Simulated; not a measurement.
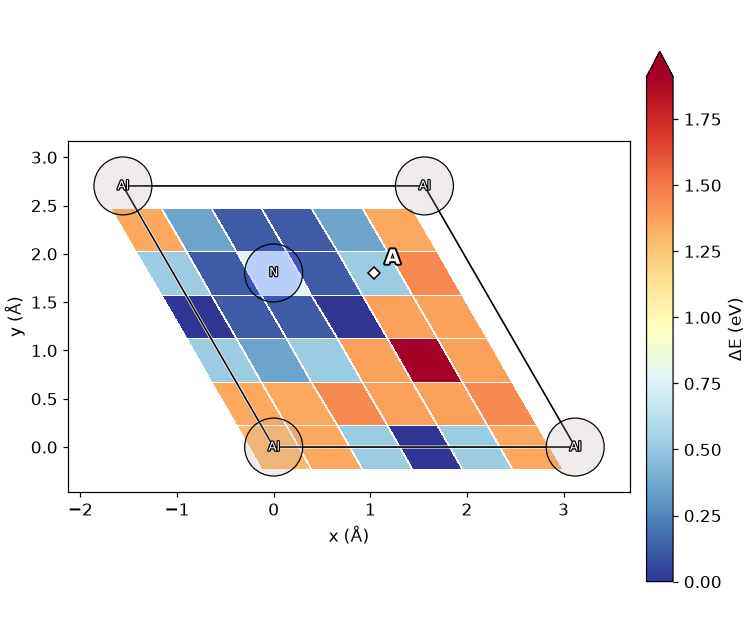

O on a two-dimensional sheet of AlN of the honeycomb type (2 atoms of substrate and one adsorbate in a 1 × 1 cell). O is moved over the surface cell; relaxed at each place: the height of the adsorbate's atoms; substrate rigid; the origin of the map has the adsorbate above Al1. Places are given modulo a cell vector. The map is drawn in real space over the plane of the surface. The grid has 6 × 6 points; 10 points were computed and 26 follow by symmetry. All energies are given in eV relative to the lowest grid point. Energies and slopes of some neighbouring points disagree (a jump in structure or state, or too coarse a mesh). The magnetic moment jumps between some neighbouring points. With one adsorbate in each 1 × 1 cell, its nearest image is 3.1 Å away, so neighbouring adsorbates interact. These are results of DFT PBE+D3(BJ), scalar-relativistic, plane waves, PAW, not measurements. Settings: cutoff 420 eV, k-mesh 9×9×1, gaussian smearing 0.05 eV, spin-polarised.

In the figure: one coloured cell a grid point, labelled circles for the atoms of the top layer, the outline of one cell of the plane, one colour for all values above the top of the scale, the point A.

**Is A at rest? If not, where is it pushed?**

A, at (4/6, 4/6) of the cell vectors, is not a stationary point. The computed force is 3.2 eV/Å in the plane, pointing left in the picture (components −3.1 and −0.9 eV/Å).

PAW datasets: the set soft_1.

Time and hardware: a run of the calculation behind this (3 atoms in its input) took 9.7 min (wall time) on one thread of Intel Xeon Platinum 8488C (Sapphire Rapids). Command: `dft run input.yaml --threads 1 --pin off --max-ram 3072MiB --backend cpu --events-out ev --progress --plain --runs-dir out`. The host was shared, so the time is rough. The program was a development build.
